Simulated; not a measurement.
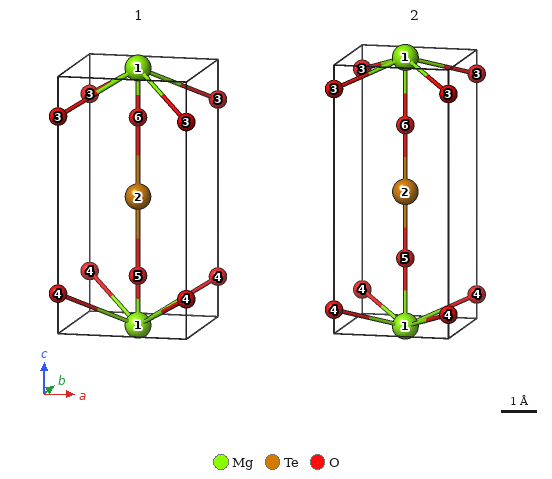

Two geometries of crystalline MgTeO$_{4}$ (a generated structure, set up in P4/mmm) (coarse preliminary run), drawn at one scale. One is the start of a relaxation, the other its converged end. Style: ball-and-stick. Shown: the cell of the calculation, slightly off an axis.

Level of theory: DFT PBE, scalar-relativistic, plane waves, PAW. (plane-wave cutoff 420 eV; k-point mesh 4 × 4 × 2; occupations gaussian; smearing width 0.1 eV; no spin polarisation; cell and atoms relaxed; force threshold 0.04 eV/Å; at most 70 steps)

Q: Which geometry has the lower energy?

A: Structure 2 is the relaxed one. After 11 accepted moves (15 points after the start) the energy has fallen by 1958 meV per atom. The largest force component goes from 22 to 0.0011 eV/Å. Pressure: 15.69 GPa at the start and −0.04 GPa at the end. The line search rejected the trial steps at points 3, 10 of the run. The SCF was repeated twice at an unchanged geometry on a basis and grid sized afresh for the cell, which shifted the energy by 2.6 meV per atom at most. The largest moves relative to the cell, 0.52 Å, are those of O3 and O4. O4 goes along −c. Mg and Te stay in place. The volume changes by −16.9 %, with a = b 3.785 → 3.377 Å (−10.8 %), c 7.486 → 7.820 Å (+4.5 %). Among the contacts that change: O3–O4 2.330 → 1.396 Å, Mg1–O5 1.438 → 1.970 Å, Mg1–O3 2.919 → 2.488 Å, Te2–Te2 3.785 → 3.377 Å. The space group stays P4/mmm (No. 123).

Limits of the set-up: the k-point mesh is coarse for a cell with partly filled bands.

Timing: the PBE cell relaxation behind this (6 atoms in its input) took 95 s of wall time on one thread of Intel Xeon at 2.5 GHz (Skylake/Cascade Lake), with a peak memory of 0.41 GiB. The command was `dft run input.yaml --threads 1 --pin off --max-ram 2560MiB --backend cpu --events-out ev --progress --plain --runs-dir out`. The host was shared, and the program was a development build.
